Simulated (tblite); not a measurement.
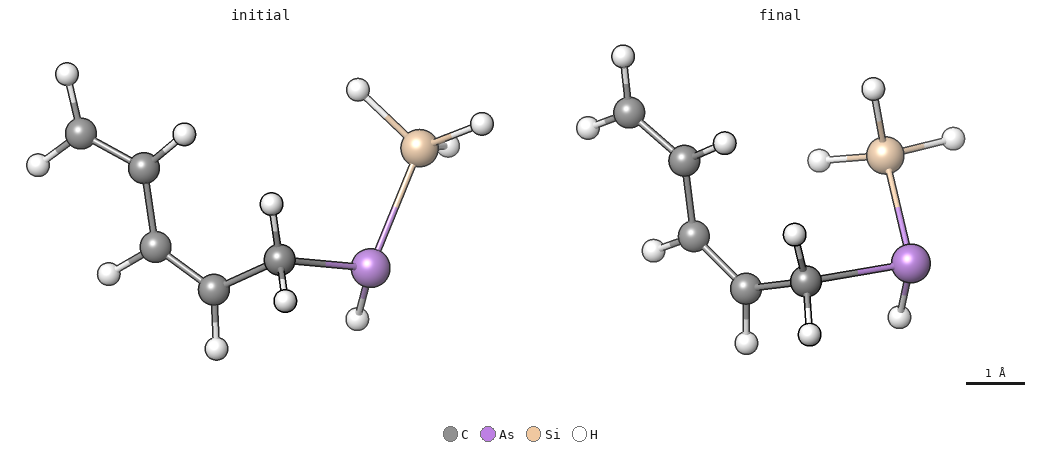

The structure of C$_{5}$H$_{11}$AsSi before (left) and after (right) a relaxation, at one scale.

Style: ball-and-stick. Shown face on.

These are results of GFN2-xTB geometry optimisation, gas phase in tblite, not measurements. 

Describe what moved and what it gained.

Answer. The largest move after the best rigid fit is that of an H atom, 2.33 Å. Largest moves by element: H 2.33 Å, Si 0.97 Å, As 0.66 Å, C 0.61 Å. Near-neighbour distances that change, for instance: C–C 1.287 → 1.338 Å, As–C 1.963 → 2.010 Å, As–H 1.552 → 1.508 Å, C–H 1.129 → 1.096 Å. Among the angles between lasting bonds that change: Si–As–H 111.7° → 92.8°, C–As–H 113.1° → 94.7°, C–As–Si 112.0° → 99.6°. After 173 geometry steps the energy has fallen by 1.174 eV.

Run time: the GFN2-xTB geometry optimisation behind this (18 atoms in its input) took 2.4 s (wall time) on one thread of Arm Neoverse N1, with a peak memory of 0.18 GiB. The host was shared, so the time is rough.
